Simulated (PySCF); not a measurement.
```xyz
16
charge 0, multiplicity 1
C     1.6849   -1.7349   -0.8093
S     1.6686   -0.2503   -1.8749
Ge    0.7230    1.1701   -0.4667
C    -1.0511    0.5645    0.1274
C    -1.1598   -0.3227    1.3345
C    -1.6235    1.0911    1.4108
H     2.1571   -2.5204   -1.3889
H     0.6692   -2.0220   -0.5541
H     2.2657   -1.5379    0.0873
H     0.6847    2.5021   -1.1699
H     1.5989    1.3150    0.7656
H    -1.7619    0.3737   -0.6685
H    -1.8970   -1.1124    1.3299
H    -0.2510   -0.5802    1.8629
H    -2.6849    1.2860    1.4516
H    -1.0305    1.7870    1.9872
```

What structure does this define?

The molecule is C4H10GeS. SMILES: `C[S][GeH2][CH]1CC1`. This geometry has C1 symmetry. Coordination, clear cases only: 1 C tetrahedral; 1 S bent; 1 Ge tetrahedral.

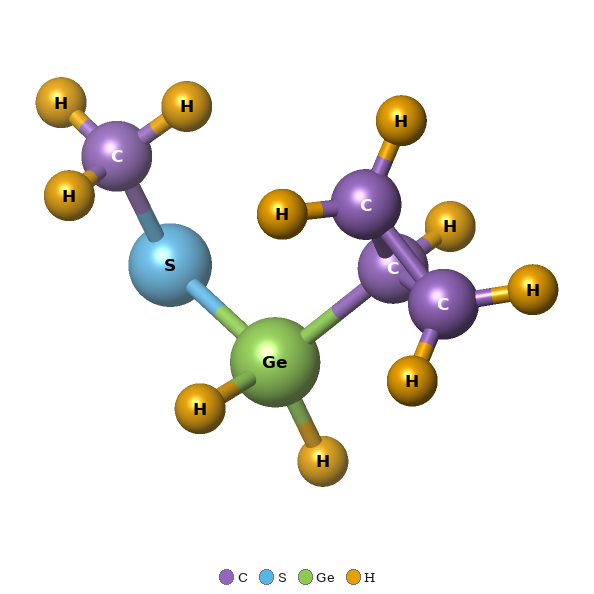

The picture comes from a calculation with PySCF.

Run time: the TDDFT B3LYP/def2-SVPD run behind this (16 atoms in its input) took 72 s of wall time on one thread (processor not recorded).
